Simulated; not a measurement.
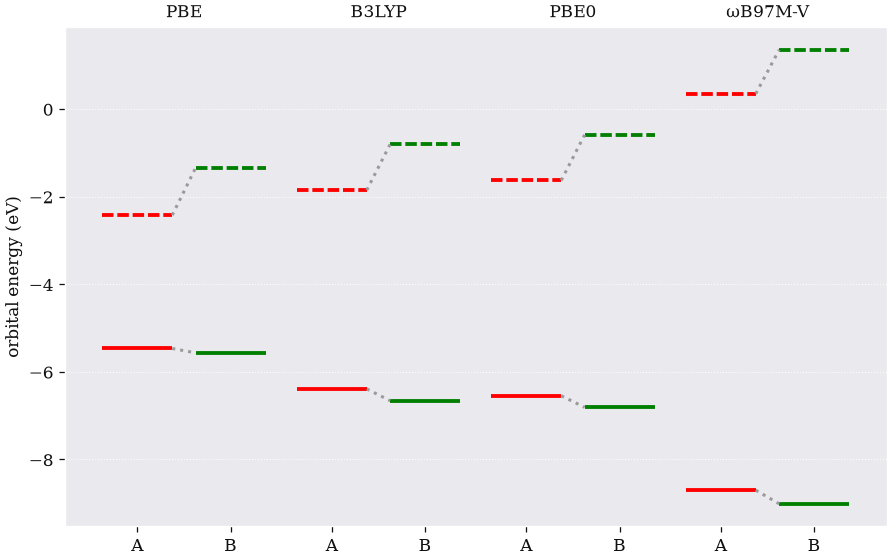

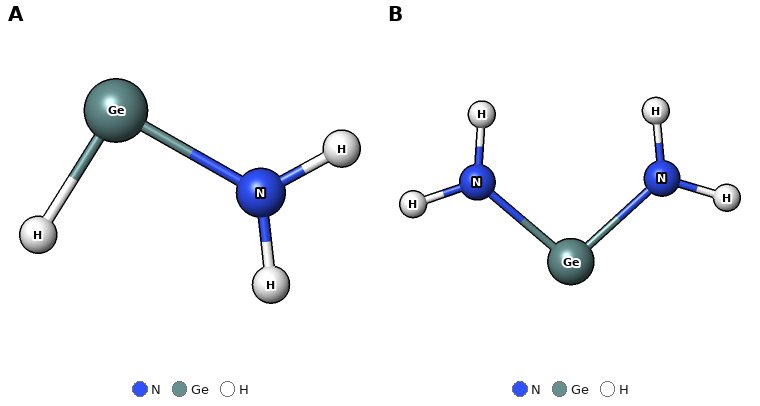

One change: A, GeNH₃ (SMILES [NH2][GeH]), becomes B, GeN₂H₄ (SMILES [NH2][Ge][NH2]). H on Ge is replaced by NH₂. HOMO (solid) and LUMO (dashed) computed in def2-TZVPP at PBE0-D4/def2-TZVP geometries, both minima by their frequencies, gas phase. Empty levels above zero depend strongly on the basis.

### What does the change do to HOMO and LUMO?

PBE: the HOMO falls by 0.10 eV, the LUMO rises by 1.08 eV, and the separation goes from 3.04 to 4.22 eV. B3LYP: the HOMO falls by 0.27 eV, the LUMO rises by 1.05 eV, and the separation goes from 4.54 to 5.85 eV. PBE0: the HOMO falls by 0.26 eV, the LUMO rises by 1.04 eV, and the separation goes from 4.92 to 6.22 eV. ωB97M-V: the HOMO falls by 0.31 eV, the LUMO rises by 1.00 eV, and the separation goes from 9.05 to 10.36 eV.

### Do the functionals agree on the effect?

They agree on the direction for both levels; the HOMO shift lies between −0.31 and −0.10 eV and the LUMO shift between 1.00 and 1.08 eV, while the separations themselves differ by up to 6.1 eV between functionals.
